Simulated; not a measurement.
**WS2: levels of theory**

Aim: for WS2, compare levels of theory.

Program: an electronic-structure code. Level of theory: DFT PBE, spin-orbit coupling, plane waves, PAW, and further levels as typed in the inputs. These are calculated values, not measurements.

### 1 The starting structure

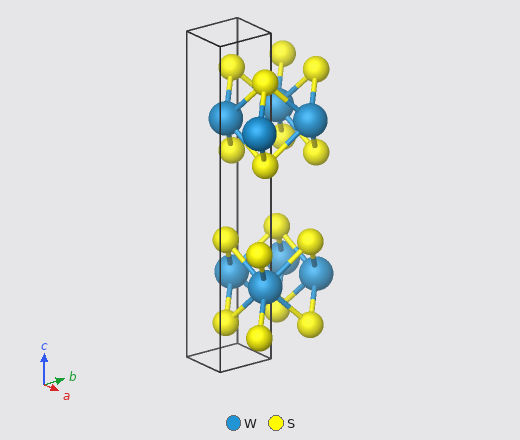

The starting structure, seen slightly off an axis (tungsten blue, sulfur yellow). 2×2×1 cells are drawn.

As a file:

```cif
data_structure
_symmetry_space_group_name_H-M 'P6_3/mmc'
_symmetry_Int_Tables_number 194
_cell_length_a 3.1530
_cell_length_b 3.1530
_cell_length_c 12.3230
_cell_angle_alpha 90.000
_cell_angle_beta 90.000
_cell_angle_gamma 120.000
_cell_volume 106.10
loop_
_atom_site_label
_atom_site_type_symbol
_atom_site_symmetry_multiplicity
_atom_site_Wyckoff_symbol
_atom_site_fract_x
_atom_site_fract_y
_atom_site_fract_z
_atom_site_occupancy
W1 W 2 c 0.33333 0.66667 0.25000 1
S1 S 4 f 0.33333 0.66667 0.62250 1
```

### 2 Single point: WS2

The input, input.yaml:

```yaml
crystal:
  lattice:
    - [3.153, 0.0, 0.0]
    - [-1.5765, 2.7305781, 0.0]
    - [0.0, 0.0, 12.323]
  atoms:
    - { symbol: W, position: [0.33333333, 0.66666667, 0.25] }
    - { symbol: W, position: [0.66666667, 0.33333333, 0.75] }
    - { symbol: S, position: [0.33333333, 0.66666667, 0.6225] }
    - { symbol: S, position: [0.66666667, 0.33333333, 0.3775] }
    - { symbol: S, position: [0.66666667, 0.33333333, 0.1225] }
    - { symbol: S, position: [0.33333333, 0.66666667, 0.8775] }
scf:
  occupations: { method: gaussian, width: 0.03 }
output:
  eigenstates:
    kpoints:
      - [0, 0, 0]
      - [0.01, 0.01, 0]
      - [0.02, 0.02, 0]
      - [0.03, 0.03, 0]
      - [0.04, 0.04, 0]
      - [0.06, 0.06, 0]
      - [0.09, 0.09, 0]
      - [0.13, 0.13, 0]
      - [0.17, 0.17, 0]
      - [0.21, 0.21, 0]
      - [0.25, 0.25, 0]
      - [0.28, 0.28, 0]
      - [0.3133333, 0.3133333, 0.0]
      - [0.32, 0.32, 0.0]
      - [0.3266667, 0.3266667, 0.0]
      - [0.3333333, 0.3333333, 0.0]
      - [0.34, 0.34, 0.0]
      - [0.3466667, 0.3466667, 0.0]
      - [0.3533333, 0.3533333, 0.0]
      - [0.5, 0, 0]
      - [0.48, 0.02, 0]
      - [0.46, 0.04, 0]
      - [0, 0, 0.5]
      - [0.3333333, 0.3333333, 0.5]
hamiltonian:
  xc: pbe
kpoints:
  mp_grid: { grid: [9, 9, 3] }
magnetization:
  noncollinear: true
  spin_orbit: true
```

The run is started by

```console
$ dft run input.yaml --threads 4 --pin off --max-ram 12288MiB --backend cpu --events-out ev --progress --plain --runs-dir out
```

The log of the run, cut to the lines that bear on the results:

```text
Warning: RAYON_NUM_THREADS=4 ignored (pool sized by the plan → 4); use --threads N
[...]
Pseudopotentials: kind: paw_fr
Pseudopotential: W, paw_fr, valence charge 14, recommended cutoff 420 eV (normal), W.paw#standard-fr
Pseudopotential: S, paw_fr, valence charge 6, recommended cutoff 420 eV (normal), S.paw#standard-fr
Functional definition: PBE
[...]
non-collinear run that drives no moment, with spin-orbit: no starting moment large enough to seed its density (crystal.atoms[].spin), no starting occupations that ask for one, no magnetisation constraint and no magnetic field, so the semilocal B_xc is pinned to zero
Crystal: 6 atoms, lattice volume = 106.095 Å³
Basis set: ecut = 420 eV, 2057 PW (Γ)
Bands: 64, of which v1, the nominal top of the filled ones, is band 52 counted from 1 (51 counted from 0)
Symmetry: 24 space group operations + 24 with time reversal
Magnetic group: BNS 194.264 (UNI 1494), of the structure as read, at distance tolerance 4.7e-5 Å
k-points: 24 of 243
Projection manifold: j_resolved (fully-relativistic pseudo-atomic orbitals)
[...]
SCF iter   1: F=—  HF=-24432.761994 eV  |F-HF|=—  |Δ(HF+E_count)|=         —  Δρ=4.13e-2  dr2=2.96e0  dr2_m=0.00e0 (ungated)  ethr=3.10e-3  |M|=0.00e0 ∫|m|=0.00e0 μB  |m|>n=0.0e0 m-floor=0.0e0 τ_xc=0.0e0  β_m=0.30  ⟨swp⟩=6.4  Hψ=3724  notcnv=0
[...]
spin=Noncollinear: Resta preconditioning applied to the charge; magnetization (m_x, m_y, m_z) channels mix plain (no charge-response kernel on spin).
[...]
SCF iter   9: F=-24431.955886 eV  HF=-24431.955886 eV  |F-HF|=3.36e-9  |Δ(HF+E_count)|=   2.57e-7  Δρ=1.44e-6  dr2=2.80e-9  dr2_m=0.00e0 (ungated)  ethr=1.92e-10  |M|=0.00e0 ∫|m|=0.00e0 μB  |m|>n=0.0e0 m-floor=0.0e0 τ_xc=0.0e0  ⟨swp⟩=9.8  Hψ=2608  notcnv=0
[...]
NSCF: frozen V_eff on 24 k-points
SCF converged after 9 iterations
Magnetization: |M| = 0.0000 μB,  M = (+0.0000, +0.0000, +0.0000) μB
Absolute magnetization: 0.0000 μB (∫|m|)
  site 0: m = (+0.0000, +0.0000, +0.0000) μB, |m| = 0.0000 μB  (R = 0.99 Å)
  site 1: m = (+0.0000, +0.0000, +0.0000) μB, |m| = 0.0000 μB  (R = 0.99 Å)
  site 2: m = (+0.0000, +0.0000, +0.0000) μB, |m| = 0.0000 μB  (R = 0.99 Å)
  site 3: m = (+0.0000, +0.0000, +0.0000) μB, |m| = 0.0000 μB  (R = 0.99 Å)
  site 4: m = (+0.0000, +0.0000, +0.0000) μB, |m| = 0.0000 μB  (R = 0.99 Å)
  site 5: m = (+0.0000, +0.0000, +0.0000) μB, |m| = 0.0000 μB  (R = 0.99 Å)
Free energy (F): -24431.955886 eV
[...]
E sigma→0 (E₀):  -24431.955886 eV
Fermi energy:    12.312681 eV
[...]
--- Band table (eV; the first three rows and the last of 24) ---
[...]
```

Run time: 21 s. Hardware: 4 threads of Arm Neoverse V2, shared host; peak memory 0.83 GiB.

### 3 Single point: LDA with spin-orbit coupling

input.yaml: that of step 2 with these lines changed.

```diff
@@ -42,3 +42,3 @@
 hamiltonian:
-  xc: pbe
+  xc: lda
 kpoints:
```

The run is started by

```console
$ dft run input.yaml --threads 4 --pin off --max-ram 12288MiB --backend cpu --events-out ev --progress --plain --runs-dir out
```

The log of the run, cut to the lines that bear on the results:

```text
Warning: RAYON_NUM_THREADS=4 ignored (pool sized by the plan → 4); use --threads N
[...]
[... 3 set-up lines as earlier in the session ...]
Functional definition: SPW92
[...]
non-collinear run that drives no moment, with spin-orbit: no starting moment large enough to seed its density (crystal.atoms[].spin), no starting occupations that ask for one, no magnetisation constraint and no magnetic field, so the semilocal B_xc is pinned to zero
Crystal: 6 atoms, lattice volume = 106.095 Å³
Basis set: ecut = 420 eV, 2057 PW (Γ)
Bands: 64, of which v1, the nominal top of the filled ones, is band 52 counted from 1 (51 counted from 0)
[... 1 set-up line as earlier in the session ...]
[...]
SCF iter   9: F=-23790.608787 eV  HF=-23790.608787 eV  |F-HF|=2.66e-10  |Δ(HF+E_count)|=   4.77e-8  Δρ=8.17e-7  dr2=1.16e-9  dr2_m=0.00e0 (ungated)  ethr=1.92e-10  |M|=0.00e0 ∫|m|=0.00e0 μB  |m|>n=0.0e0 m-floor=0.0e0 τ_xc=0.0e0  ⟨swp⟩=8.8  Hψ=2062  notcnv=0
[...]
NSCF: frozen V_eff on 24 k-points
SCF converged after 9 iterations
Magnetization: |M| = 0.0000 μB,  M = (+0.0000, +0.0000, +0.0000) μB
Absolute magnetization: 0.0000 μB (∫|m|)
  site 0: m = (+0.0000, +0.0000, +0.0000) μB, |m| = 0.0000 μB  (R = 0.99 Å)
  site 1: m = (+0.0000, +0.0000, +0.0000) μB, |m| = 0.0000 μB  (R = 0.99 Å)
  site 2: m = (+0.0000, +0.0000, +0.0000) μB, |m| = 0.0000 μB  (R = 0.99 Å)
  site 3: m = (+0.0000, +0.0000, +0.0000) μB, |m| = 0.0000 μB  (R = 0.99 Å)
  site 4: m = (+0.0000, +0.0000, +0.0000) μB, |m| = 0.0000 μB  (R = 0.99 Å)
  site 5: m = (+0.0000, +0.0000, +0.0000) μB, |m| = 0.0000 μB  (R = 0.99 Å)
Free energy (F): -23790.608787 eV
[...]
E sigma→0 (E₀):  -23790.608787 eV
Fermi energy:    12.006853 eV
[...]
--- Band table (eV; the first three rows and the last of 24) ---
[...]
```

Run time: 21 s. Hardware: 4 threads of Arm Neoverse V2, shared host; peak memory 0.83 GiB.

### 4 Single point: r2SCAN with spin-orbit coupling

input.yaml: that of step 3 with these lines changed.

```diff
@@ -42,3 +42,3 @@
 hamiltonian:
-  xc: lda
+  xc: r2scan
 kpoints:
```

The run is started by

```console
$ dft run input.yaml --threads 4 --pin off --max-ram 12288MiB --backend cpu --events-out ev --progress --plain --runs-dir out
```

The log of the run, cut to the lines that bear on the results:

```text
Warning: RAYON_NUM_THREADS=4 ignored (pool sized by the plan → 4); use --threads N
[...]
[... 1 set-up line as earlier in the session ...]
Pseudopotential: W, paw_fr, valence charge 14, recommended cutoff 500 eV (meta_gga), W.paw#standard-fr
Pseudopotential: S, paw_fr, valence charge 6, recommended cutoff 500 eV (meta_gga), S.paw#standard-fr
Functional definition: r2SCAN
[...]
non-collinear run that drives no moment, with spin-orbit: no starting moment large enough to seed its density (crystal.atoms[].spin), no starting occupations that ask for one, no magnetisation constraint and no magnetic field, so the semilocal B_xc is pinned to zero
Crystal: 6 atoms, lattice volume = 106.095 Å³
Basis set: ecut = 500 eV, 2685 PW (Γ), exchange–correlation on 96×96×360 points (64 copies of the dense FFT grid, shifted against one another)
Bands: 64, of which v1, the nominal top of the filled ones, is band 52 counted from 1 (51 counted from 0)
[...]
SCF iter   9: F=-24373.549304 eV  HF=-24373.549304 eV  |F-HF|=7.02e-10  |Δ(HF+E_count)|=   7.47e-8  Δρ=1.43e-6  dr2=2.88e-9  dr2_τ=8.93e-11  dr2_m=0.00e0 (ungated)  ethr=1.87e-10  |M|=0.00e0 ∫|m|=0.00e0 μB  |m|>n=0.0e0 m-floor=0.0e0 τ_xc=0.0e0  ⟨swp⟩=1.0  Hψ=1949  notcnv=0
[...]
NSCF: frozen V_eff on 24 k-points
SCF converged after 9 iterations
Magnetization: |M| = 0.0000 μB,  M = (+0.0000, +0.0000, +0.0000) μB
Absolute magnetization: 0.0000 μB (∫|m|)
  site 0: m = (+0.0000, +0.0000, +0.0000) μB, |m| = 0.0000 μB  (R = 0.99 Å)
  site 1: m = (+0.0000, +0.0000, +0.0000) μB, |m| = 0.0000 μB  (R = 0.99 Å)
  site 2: m = (+0.0000, +0.0000, +0.0000) μB, |m| = 0.0000 μB  (R = 0.99 Å)
  site 3: m = (+0.0000, +0.0000, +0.0000) μB, |m| = 0.0000 μB  (R = 0.99 Å)
  site 4: m = (+0.0000, +0.0000, +0.0000) μB, |m| = 0.0000 μB  (R = 0.99 Å)
  site 5: m = (+0.0000, +0.0000, +0.0000) μB, |m| = 0.0000 μB  (R = 0.99 Å)
Free energy (F): -24373.549304 eV
[...]
E sigma→0 (E₀):  -24373.549304 eV
Fermi energy:    12.243398 eV
[...]
--- Band table (eV; the first three rows and the last of 24) ---
[...]
```

It took 37 s on 4 threads of Arm Neoverse V2, shared host; peak memory 1.2 GiB.

### 5 Results

| step | level | volume (Å³/atom) | pressure (GPa) | energy (eV) | gap on the mesh (eV) | time |
| --- | --- | --- | --- | --- | --- | --- |
| 2 | PBE with spin-orbit coupling | 17.68 | n/a | -24431.956 | 1.04 | 21 s |
| 3 | LDA with spin-orbit coupling | 17.68 | n/a | -23790.609 | 0.96 | 21 s |
| 4 | r2SCAN with spin-orbit coupling | 17.68 | n/a | -24373.549 | 1.14 | 37 s |

Totals of different systems or levels have different zeros; only balanced differences at one level mean anything.

The gap on the mesh runs from 0.96 eV with LDA with spin-orbit coupling to 1.14 eV with r2SCAN with spin-orbit coupling.

These are semilocal Kohn-Sham gaps, which aren't the measured quantity. Such gaps usually fall short of the measured ones.
